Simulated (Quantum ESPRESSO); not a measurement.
# The band structure of BaIF

A single layer of BaIF with a hexagonal cell, 3.0 Å from its lowest to its highest nuclei, a = 4.496 Å in the plane. The plot shows bands taken from a PBE calculation by Quantum ESPRESSO (a plane-wave cutoff of 1034 eV). Dots are the computed points. Zero is the top of the valence band.

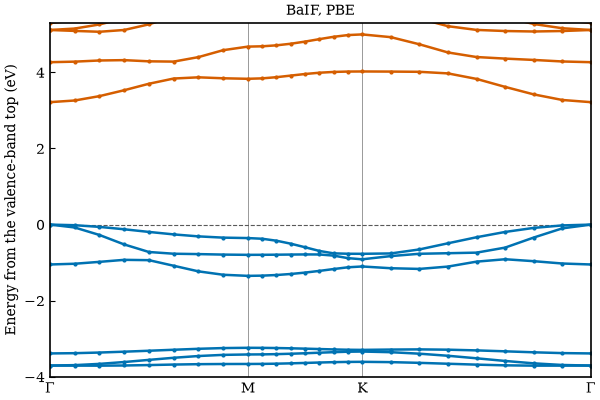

**Where on the path is the highest filled state?** At Γ.

**Where is the bottom of the conduction band?** At Γ.

**Is the gap on this path direct, and how large is it?** Direct, 3.22 eV.

PBE as a rule gives too small a gap, so the measured one is probably larger. Spin–orbit coupling is left out.

Wall times in the study that this comes from, which may hold more runs than are used here (Quantum ESPRESSO's pw.x, PBE, BaIF, 3 atoms, cutoff 76 Ry), all on 4 MPI ranks of Arm Neoverse V2, shared host:

| run | k-mesh | wall time |
| --- | --- | --- |
| SCF | 9×9×1 | 28 s |
| bands at fixed density | – | 18 s |

Each time is that of one step. Some steps read the files of earlier runs, which need not all be listed here.

[This study's Quantum ESPRESSO runs used version 7.5.]
